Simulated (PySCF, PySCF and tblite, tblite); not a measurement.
**C4H6BF3O3: telling isomers apart by computed NMR**

Aim: see whether computed shieldings tell isomers of C4H6BF3O3 apart.

Computed with tblite 0.8.0 (tight binding) and PySCF 2.14.0 (DFT, with response routines of our own); each step states its level. Atoms count from 0 throughout.

## 1. The molecule as given

17 atoms, charge 0, multiplicity 1; geometry from: UFF geometry. This is the first candidate.

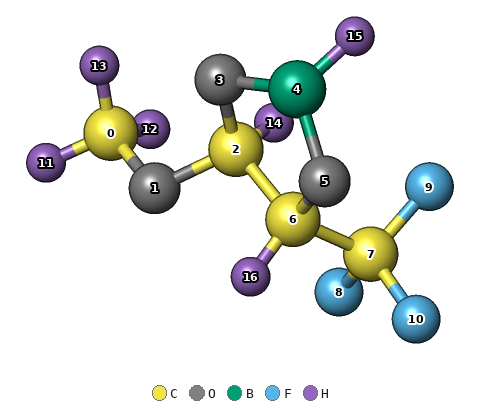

The starting geometry (carbon yellow, oxygen grey, boron teal, fluorine blue, hydrogen purple), atoms numbered.

## 2. GFN2-xTB relaxation, isomer A, conformer 1

What the job is given:

```
{"job": {"xc": "GFN2-xTB", "basis": "xTB", "kind": "relax"}, "charge": 0, "multiplicity": 1}
C      2.605100    -0.216400     0.082300
O      1.354700    -0.423900    -0.570300
C      0.341900     0.272600     0.115900
O      0.401500     1.647000    -0.214300
B     -1.009600     1.976900    -0.225600
O     -1.845400     0.882100    -0.702900
C     -1.047400    -0.228300    -0.384100
C     -1.758100    -1.114800     0.652600
F     -0.968800    -2.214700     0.961200
F     -2.034300    -0.406500     1.808400
F     -2.961900    -1.573000     0.115700
H      3.388400    -0.719400    -0.502100
H      2.592500    -0.659100     1.111900
H      2.853400     0.868200     0.130600
H      0.411400     0.160600     1.224600
H     -1.417800     2.584300     0.710500
H     -0.912500    -0.823500    -1.308600
```

On the command line:

```console
$ OMP_NUM_THREADS=1 python ens_run.py task.json out
```

One launch serves the whole session.

Standard output:

```text
step      E/eV     max force
  0   -1069.29417    2.766
  1   -1069.73802    1.583
  2   -1069.98308    1.345
  3   -1070.06609    1.361
  4   -1070.26601    1.272
  5   -1070.36353    1.404
  6   -1070.45805    0.866
  7   -1070.52563    0.760
  8   -1070.60283    0.782
  9   -1070.66712    0.956
 10   -1070.74916    0.734
 11   -1070.80418    0.691
 12   -1070.83544    0.526
 13   -1070.85831    0.465
 14   -1070.88126    0.416
 15   -1070.89864    0.332
 16   -1070.91028    0.419
 17   -1070.92129    0.359
 18   -1070.93175    0.309
 19   -1070.93977    0.263
 20   -1070.94734    0.229
 21   -1070.95510    0.224
 22   -1070.96092    0.179
 23   -1070.96453    0.151
 24   -1070.96681    0.107
 25   -1070.96852    0.083
 26   -1070.96995    0.080
 27   -1070.97132    0.096
 28   -1070.97280    0.108
 29   -1070.97444    0.100
 30   -1070.97602    0.086
 31   -1070.97741    0.088
 32   -1070.97875    0.085
 33   -1070.98027    0.086
 34   -1070.98192    0.100
 35   -1070.98333    0.084
 36   -1070.98431    0.064
 37   -1070.98500    0.063
 38   -1070.98552    0.050
 39   -1070.98590    0.060
 40   -1070.98622    0.061
 41   -1070.98661    0.056
 42   -1070.98714    0.070
 43   -1070.98776    0.071
 44   -1070.98827    0.051
 45   -1070.98864    0.049
 46   -1070.98897    0.049
 47   -1070.98929    0.042
 48   -1070.98959    0.052
 49   -1070.98990    0.046
 50   -1070.99028    0.053
 51   -1070.99089    0.065
 52   -1070.99176    0.062
 53   -1070.99265    0.067
 54   -1070.99328    0.061
 55   -1070.99377    0.051
 56   -1070.99426    0.048
 57   -1070.99479    0.051
 58   -1070.99531    0.059
 59   -1070.99571    0.050
 60   -1070.99598    0.035
 61   -1070.99598    0.035
 62   -1070.99608    0.030
 63   -1070.99636    0.029
 64   -1070.99646    0.026
 65   -1070.99663    0.025
 66   -1070.99677    0.029
 67   -1070.99695    0.033
 68   -1070.99710    0.031
 69   -1070.99721    0.024
 70   -1070.99727    0.019
 71   -1070.99731    0.017
 72   -1070.99736    0.019
 73   -1070.99740    0.017
 74   -1070.99745    0.016
 75   -1070.99749    0.020
 76   -1070.99753    0.021
 77   -1070.99759    0.020
 78   -1070.99764    0.022
 79   -1070.99770    0.019
 80   -1070.99777    0.020
 81   -1070.99784    0.020
 82   -1070.99790    0.015
 83   -1070.99795    0.014
 84   -1070.99798    0.015
 85   -1070.99802    0.018
 86   -1070.99806    0.017
 87   -1070.99811    0.015
 88   -1070.99815    0.013
 89   -1070.99819    0.014
 90   -1070.99822    0.015
 91   -1070.99825    0.013
 92   -1070.99827    0.008
 93   -1070.99828    0.009
 94   -1070.99829    0.008
 95   -1070.99830    0.007
 96   -1070.99832    0.008
 97   -1070.99833    0.011
 98   -1070.99834    0.010
 99   -1070.99836    0.011
100   -1070.99838    0.013
101   -1070.99841    0.014
102   -1070.99844    0.014
103   -1070.99847    0.014
104   -1070.99851    0.013
105   -1070.99853    0.010
106   -1070.99854    0.011
107   -1070.99856    0.009
108   -1070.99857    0.008
109   -1070.99858    0.008
110   -1070.99859    0.007
111   -1070.99860    0.007
112   -1070.99860    0.005
113   -1070.99861    0.005
114   -1070.99861    0.005
115   -1070.99861    0.004
116   -1070.99862    0.004
117   -1070.99862    0.004
```

Gain 1.704 eV; displacement 0.37 Å root mean square.

## 3. Shieldings, isomer A, conformer 1: CAM-B3LYP/pcSseg-1 in acetonitrile

What the job is given:

```
{"job": {"xc": "CAM-B3LYP", "basis": "pcSseg-1", "solvent": "acetonitrile", "kind": "nmr", "pop": true}, "charge": 0, "multiplicity": 1}
C      2.647343    -0.062279    -0.012816
O      1.345388    -0.306609    -0.521647
C      0.329492     0.088872     0.326940
O      0.245626     1.487575     0.450649
B     -0.914094     1.920001    -0.102995
O     -1.683297     0.896661    -0.570767
C     -1.028111    -0.312897    -0.313166
C     -1.869433    -1.160469     0.639636
F     -1.234689    -2.298213     0.963548
F     -2.119948    -0.523124     1.789111
F     -3.044734    -1.508960     0.117642
H      3.334724    -0.424189    -0.772909
H      2.801212    -0.609722     0.922810
H      2.803044     1.005134     0.159159
H      0.470805    -0.336229     1.337313
H     -1.225134     3.032401    -0.167030
H     -0.865193    -0.875923    -1.239823
```

Standard output:

```text
coarse grid: 15672 points
cycle   1  E = -705.4604961806  dE =  2.297e+00  |g| = 1.358e+00  |ddm| = 3.575e+00
cycle   2  E = -705.3079847687  dE =  1.525e-01  |g| = 1.742e+00  |ddm| = 1.615e+00
cycle   3  E = -705.7774643775  dE = -4.695e-01  |g| = 6.193e-02  |ddm| = 9.261e-01
cycle   4  E = -705.7780665102  dE = -6.021e-04  |g| = 3.020e-02  |ddm| = 5.663e-02
cycle   5  E = -705.7782066950  dE = -1.402e-04  |g| = 1.024e-02  |ddm| = 2.289e-02
cycle   6  E = -705.7782230408  dE = -1.635e-05  |g| = 2.795e-03  |ddm| = 6.841e-03
cycle   7  E = -705.7782244285  dE = -1.388e-06  |g| = 7.817e-04  |ddm| = 2.243e-03
final grid: 156712 points
cycle   8  E = -705.9041666300  dE = -5.509e-05  |g| = 5.925e-03  |ddm| = 2.067e-02
cycle   9  E = -705.9041655536  dE =  1.076e-06  |g| = 6.780e-03  |ddm| = 6.721e-03
cycle  10  E = -705.9041724052  dE = -6.852e-06  |g| = 4.719e-04  |ddm| = 3.362e-03
cycle  11  E = -705.9041724424  dE = -3.722e-08  |g| = 2.239e-04  |ddm| = 4.517e-04
cycle  12  E = -705.9041724526  dE = -1.020e-08  |g| = 4.813e-05  |ddm| = 1.923e-04
cycle  13  E = -705.9041724530  dE = -3.693e-10  |g| = 1.519e-05  |ddm| = 3.539e-05
converged SCF energy = -705.9041724530

GIAO shielding tensors (ppm)
atom      isotropic    diamagn.    paramagn.     s11        s22        s33       span
  0 C      125.858     243.073    -117.215     90.913    103.688    182.972     92.060
  1 O      257.987     400.585    -142.598    192.694    263.979    317.288    124.594
  2 C       76.494     247.081    -170.587     50.645     80.957     97.879     47.234
  3 O      154.529     397.081    -242.553     29.764    171.525    262.297    232.534
  4 B       69.545     199.244    -129.699     56.356     70.771     81.508     25.152
  5 O      200.410     394.954    -194.544     77.441    256.060    267.729    190.289
  6 C       97.368     250.113    -152.746     79.676     96.648    115.780     36.104
  7 C       49.812     245.747    -195.934     45.763     49.977     53.696      7.934
  8 F      265.091     476.250    -211.158    177.886    269.318    348.070    170.184
  9 F      272.944     476.103    -203.159    188.320    277.294    353.219    164.899
 10 F      265.119     469.876    -204.756    180.218    268.052    347.089    166.871
 11 H       27.734      27.938      -0.203     23.728     25.327     34.148     10.419
 12 H       28.099      28.557      -0.458     24.201     26.012     34.084      9.883
 13 H       27.707      28.776      -1.069     23.040     26.246     33.835     10.794
 14 H       25.931      32.491      -6.561     23.645     25.477     28.670      5.024
 15 H       27.654      30.146      -2.492     24.822     26.074     32.066      7.244
 16 H       26.832      31.070      -4.239     25.028     26.091     29.376      4.348
```

Wall time 68 s (1 thread of Arm Neoverse V1, shared host); peak memory 1.3 GiB.

This run: HOMO -9.82 eV, LUMO 1.58 eV; dipole 3.04 D.

The fields below are evaluated on a grid from the run's orbitals.

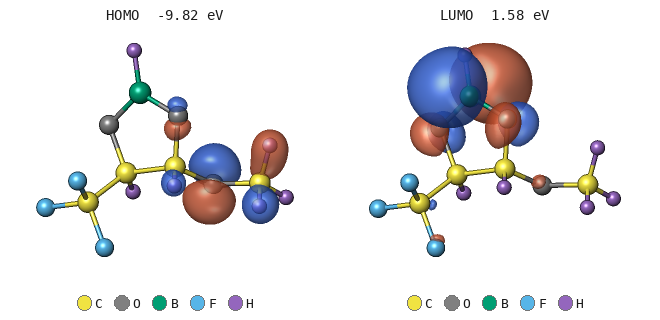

CAM-B3LYP/pcSseg-1 orbitals near the gap, drawn at the value that encloses 70 % of each; the two colours are the two signs.

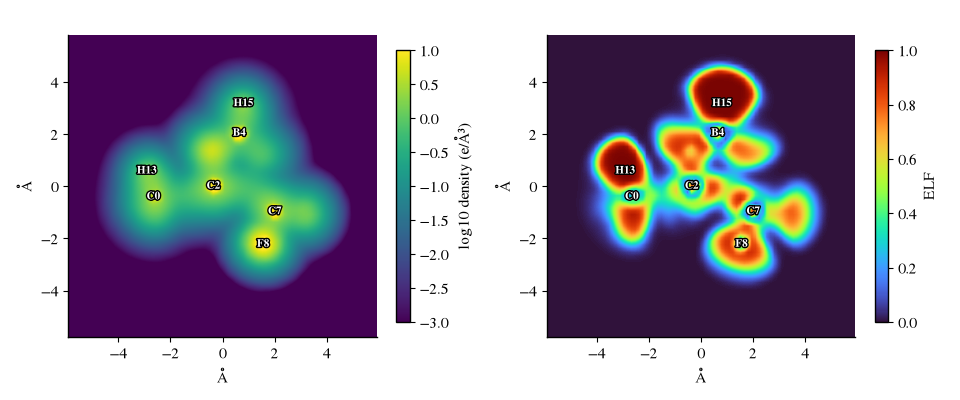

Density (left) and ELF (right) in a plane through or near 7 of the atoms.

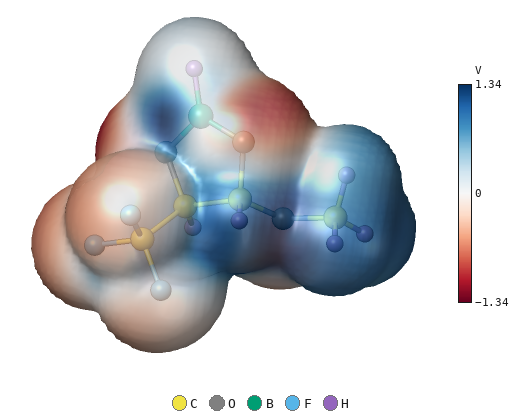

The potential that a unit positive charge feels on the 0.002 e/bohr³ surface, from -1.13 V near O5 to 1.34 V near H14.

## 4. Averages, isomer A: properties at CAM-B3LYP/pcSseg-1 in acetonitrile

What the job is given:

```
{"job": {"study": "conf", "smiles": "CO[C@H]1OBO[C@@H]1C(F)(F)F", "search": {"seed": 9439, "n_embed": 90, "ff_keep": 18, "window": 2.5, "nmax": 4, "temps": [250, 298.15, 350], "t_ref": 298.15, "order": 0.001}, "level": {"nmr": {"xc": "CAM-B3LYP", "basis": "pcSseg-1", "solvent": "acetonitrile"}}, "kind": "conf"}, "charge": 0, "multiplicity": 1}
C      2.647343    -0.062279    -0.012816
O      1.345388    -0.306609    -0.521647
C      0.329492     0.088872     0.326940
O      0.245626     1.487575     0.450649
B     -0.914094     1.920001    -0.102995
O     -1.683297     0.896661    -0.570767
C     -1.028111    -0.312897    -0.313166
C     -1.869433    -1.160469     0.639636
F     -1.234689    -2.298213     0.963548
F     -2.119948    -0.523124     1.789111
F     -3.044734    -1.508960     0.117642
H      3.334724    -0.424189    -0.772909
H      2.801212    -0.609722     0.922810
H      2.803044     1.005134     0.159159
H      0.470805    -0.336229     1.337313
H     -1.225134     3.032401    -0.167030
H     -0.865193    -0.875923    -1.239823
```

Standard output:

```text
conformer  sym    E(xTB)   E(DFT)   G(298.15 K)  weight  dipole/D
    1     C1      0.000    0.000    0.000   1.0000    3.042

mean shielding (ppm) by class
class atoms           250 K   298.15 K      350 K
  0 C  0            125.858    125.858    125.858
  1 O  1            257.987    257.987    257.987
  2 C  2             76.494     76.494     76.494
  3 O  3            154.529    154.529    154.529
  4 B  4             69.545     69.545     69.545
  5 O  5             200.41     200.41     200.41
  6 C  6             97.368     97.368     97.368
  7 C  7             49.812     49.812     49.812
  8 F  8,9,10       267.718    267.718    267.718
  9 H  11,12,13      27.847     27.847     27.847
 10 H  14            25.931     25.931     25.931
 11 H  15            27.654     27.654     27.654
 12 H  16            26.832     26.832     26.832
```

The search (ETKDG, UFF, GFN2-xTB) embedded 90 structures, kept 4 distinct ones after the force field and 1 after xTB; 1 was carried on (window 2.5 kcal/mol at the search's own energies). Energies: CAM-B3LYP/pcSseg-1 in acetonitrile with D3(BJ).

The conformers at 298 K:

```csv
no.,group,mirror pair,ΔE xTB,ΔE DFT,ΔG,weight (%),μ (D),C0–O1–C2–O3 (°),"A, B, C (GHz)"
1,C1,no,0.00,0.00,0.00,100.0,3.04,69,"1.80, 0.86, 0.69"
```

Energies in kcal/mol. ΔG holds xTB vibrations and rotation, symmetry numbers and mirror pairs.

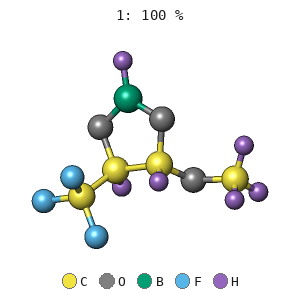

The one conformer.

Shifts against references run at the same level (¹H TMS 31.76, ¹³C TMS 186.0 ppm of shielding), by class of atoms, at 298 K:

| atoms | environment | average |
| --- | --- | --- |
| C7 | CF3 carbon | 136.2 |
| C2 | sp3 carbon bearing two oxygens | 109.5 |
| C6 | sp3 CH bonded to O | 88.6 |
| C0 | methyl carbon bonded to O | 60.1 |
| H14 | hydrogen on an sp3 carbon bearing two oxygens | 5.82 |
| H16 | hydrogen on an sp3 CH bonded to O | 4.92 |
| H15 | hydrogen on a boron bonded to 2 O, in a 5-membered ring | 4.10 |
| H11, H12, H13 | hydrogen on a methyl carbon bonded to O | 3.91 |
| O3 | oxygen bonded to C, B, in a 5-membered ring | 154.5 (σ) |
| O5 | oxygen bonded to C, B, in a 5-membered ring | 200.4 (σ) |
| O1 | ether oxygen | 258.0 (σ) |
| B4 | boron bonded to 2 O, H, in a 5-membered ring | 69.5 (σ) |
| F8, F9, F10 | fluorine of a CF3 group | 267.7 (σ) |

Effective distances for nuclear Overhauser effects, ⟨r⁻⁶⟩^(−1/6) over all pairs of two classes (Å): H11···H14 2.71; H14···H16 2.95.

## 5. GFN2-xTB relaxation, isomer B, conformer 1

What the job is given:

```
{"job": {"xc": "GFN2-xTB", "basis": "xTB", "kind": "relax"}, "charge": 0, "multiplicity": 1}
C      2.186300     1.067500     0.463300
O      0.780000     0.856200     0.505100
C      0.428900    -0.183500    -0.382200
O      0.417500     0.332500    -1.704900
B     -0.809700    -0.245000    -2.213600
O     -1.823300    -0.430400    -1.199700
C     -1.013000    -0.717500    -0.090900
C     -1.665700    -0.152900     1.187400
F     -0.883700    -0.439100     2.290700
F     -1.850100     1.210300     1.078400
F     -2.913200    -0.750400     1.358000
H      2.420600     1.926000     1.123200
H      2.509400     1.328700    -0.554600
H      2.737300     0.184600     0.842800
H      1.126900    -1.032900    -0.320300
H     -0.693000    -1.116100    -2.996400
H     -0.962100    -1.826000     0.034700
```

Standard output:

```text
step      E/eV     max force
  0   -1069.15922    2.904
  1   -1069.56724    1.579
  2   -1069.76690    1.353
  3   -1069.84230    1.352
  4   -1070.04558    1.226
  5   -1070.16111    1.355
  6   -1070.28602    1.126
  7   -1070.37966    0.898
  8   -1070.47841    0.817
  9   -1070.54017    0.973
 10   -1070.61745    0.762
 11   -1070.66424    0.393
 12   -1070.69374    0.443
 13   -1070.72056    0.523
 14   -1070.75119    0.528
 15   -1070.77689    0.373
 16   -1070.79568    0.277
 17   -1070.80786    0.289
 18   -1070.81833    0.305
 19   -1070.83041    0.291
 20   -1070.84151    0.269
 21   -1070.85210    0.218
 22   -1070.86048    0.198
 23   -1070.86643    0.170
 24   -1070.87097    0.160
 25   -1070.87443    0.155
 26   -1070.87683    0.116
 27   -1070.87873    0.117
 28   -1070.88078    0.155
 29   -1070.88327    0.159
 30   -1070.88611    0.127
 31   -1070.88906    0.126
 32   -1070.89232    0.174
 33   -1070.89556    0.176
 34   -1070.89798    0.120
 35   -1070.89941    0.079
 36   -1070.90035    0.069
 37   -1070.90115    0.067
 38   -1070.90180    0.064
 39   -1070.90225    0.047
 40   -1070.90254    0.037
 41   -1070.90254    0.037
 42   -1070.90267    0.031
 43   -1070.90298    0.030
 44   -1070.90306    0.030
 45   -1070.90337    0.033
 46   -1070.90358    0.035
 47   -1070.90387    0.043
 48   -1070.90414    0.051
 49   -1070.90442    0.046
 50   -1070.90467    0.037
 51   -1070.90492    0.038
 52   -1070.90514    0.042
 53   -1070.90534    0.040
 54   -1070.90550    0.029
 55   -1070.90566    0.033
 56   -1070.90580    0.034
 57   -1070.90592    0.026
 58   -1070.90604    0.025
 59   -1070.90617    0.031
 60   -1070.90632    0.030
 61   -1070.90648    0.024
 62   -1070.90660    0.027
 63   -1070.90668    0.025
 64   -1070.90677    0.023
 65   -1070.90685    0.023
 66   -1070.90694    0.020
 67   -1070.90700    0.020
 68   -1070.90706    0.020
 69   -1070.90710    0.016
 70   -1070.90714    0.014
 71   -1070.90717    0.016
 72   -1070.90720    0.019
 73   -1070.90725    0.021
 74   -1070.90731    0.023
 75   -1070.90739    0.026
 76   -1070.90750    0.029
 77   -1070.90762    0.025
 78   -1070.90774    0.027
 79   -1070.90783    0.023
 80   -1070.90789    0.019
 81   -1070.90794    0.019
 82   -1070.90799    0.020
 83   -1070.90803    0.019
 84   -1070.90805    0.012
 85   -1070.90807    0.009
 86   -1070.90808    0.009
 87   -1070.90810    0.009
 88   -1070.90811    0.009
 89   -1070.90812    0.008
 90   -1070.90814    0.008
 91   -1070.90814    0.006
 92   -1070.90815    0.007
 93   -1070.90816    0.006
 94   -1070.90817    0.008
 95   -1070.90818    0.011
 96   -1070.90820    0.011
 97   -1070.90822    0.011
 98   -1070.90824    0.012
 99   -1070.90827    0.012
100   -1070.90830    0.012
101   -1070.90832    0.009
102   -1070.90832    0.006
103   -1070.90833    0.004
104   -1070.90833    0.003
```

The energy fell by 1.749 eV, and the atoms moved 0.39 Å (root mean square).

## 6. Shieldings, isomer B, conformer 1: CAM-B3LYP/pcSseg-1 in acetonitrile

What the job is given:

```
{"job": {"xc": "CAM-B3LYP", "basis": "pcSseg-1", "solvent": "acetonitrile", "kind": "nmr", "pop": false}, "charge": 0, "multiplicity": 1}
C      2.139511     1.122406     0.408869
O      0.813977     0.639692     0.549520
C      0.521081    -0.443701    -0.251502
O      0.509023    -0.110363    -1.619739
B     -0.739831    -0.282278    -2.117283
O     -1.601103    -0.797875    -1.196785
C     -0.932543    -0.934859     0.026657
C     -1.655817    -0.099094     1.090791
F     -1.048545    -0.172919     2.280820
F     -1.777074     1.184118     0.768869
F     -2.898789    -0.567063     1.280079
H      2.220392     1.959458     1.097019
H      2.324812     1.455652    -0.614631
H      2.860777     0.343396     0.677518
H      1.262743    -1.251320    -0.107101
H     -1.037724    -0.053962    -3.211562
H     -0.967887    -1.979258     0.359622
```

Standard output:

```text
coarse grid: 15672 points
cycle   1  E = -705.4595232764  dE =  2.301e+00  |g| = 1.353e+00  |ddm| = 3.616e+00
cycle   2  E = -705.3201621920  dE =  1.394e-01  |g| = 1.714e+00  |ddm| = 1.550e+00
cycle   3  E = -705.7734427625  dE = -4.533e-01  |g| = 6.185e-02  |ddm| = 8.717e-01
cycle   4  E = -705.7740228017  dE = -5.800e-04  |g| = 3.241e-02  |ddm| = 5.758e-02
cycle   5  E = -705.7741799826  dE = -1.572e-04  |g| = 1.144e-02  |ddm| = 2.454e-02
cycle   6  E = -705.7742004746  dE = -2.049e-05  |g| = 2.617e-03  |ddm| = 7.826e-03
cycle   7  E = -705.7742017629  dE = -1.288e-06  |g| = 6.264e-04  |ddm| = 2.337e-03
final grid: 156712 points
cycle   8  E = -705.9005768918  dE = -5.434e-05  |g| = 5.853e-03  |ddm| = 1.872e-02
cycle   9  E = -705.9005760990  dE =  7.928e-07  |g| = 6.570e-03  |ddm| = 6.652e-03
cycle  10  E = -705.9005825496  dE = -6.451e-06  |g| = 4.504e-04  |ddm| = 3.225e-03
cycle  11  E = -705.9005825832  dE = -3.355e-08  |g| = 2.030e-04  |ddm| = 4.604e-04
cycle  12  E = -705.9005825919  dE = -8.716e-09  |g| = 3.092e-05  |ddm| = 1.680e-04
cycle  13  E = -705.9005825921  dE = -1.419e-10  |g| = 1.511e-05  |ddm| = 2.877e-05
converged SCF energy = -705.9005825921

GIAO shielding tensors (ppm)
atom      isotropic    diamagn.    paramagn.     s11        s22        s33       span
  0 C      126.250     242.817    -116.567     91.624    103.715    183.412     91.787
  1 O      268.174     402.644    -134.470    202.089    282.144    320.290    118.201
  2 C       78.389     244.613    -166.225     53.153     79.863    102.149     48.996
  3 O      155.371     396.800    -241.429     28.681    173.968    263.463    234.782
  4 B       69.969     198.999    -129.030     57.241     69.217     83.449     26.208
  5 O      199.228     395.459    -196.231     78.348    232.948    286.387    208.039
  6 C      101.573     254.433    -152.860     79.809     98.899    126.012     46.204
  7 C       50.499     241.928    -191.429     46.576     49.832     55.090      8.514
  8 F      261.305     476.127    -214.821    178.681    268.570    336.665    157.984
  9 F      269.767     477.357    -207.590    189.632    280.531    339.137    149.505
 10 F      256.516     470.820    -214.304    169.582    249.219    350.747    181.165
 11 H       27.655      28.479      -0.824     23.273     25.532     34.160     10.887
 12 H       27.686      28.874      -1.188     22.946     26.077     34.034     11.088
 13 H       28.091      28.297      -0.207     24.091     25.546     34.636     10.545
 14 H       25.712      31.064      -5.352     23.246     24.278     29.610      6.364
 15 H       27.682      30.024      -2.342     24.913     26.115     32.019      7.105
 16 H       26.582      29.860      -3.277     24.000     25.258     30.488      6.488
```

Run time: 55 s. Hardware: 1 thread of Arm Neoverse V1, shared host; peak memory 1.3 GiB.

This run: HOMO -9.77 eV, LUMO 1.58 eV; dipole 4.14 D.

(Continued in part 2 of 2.)
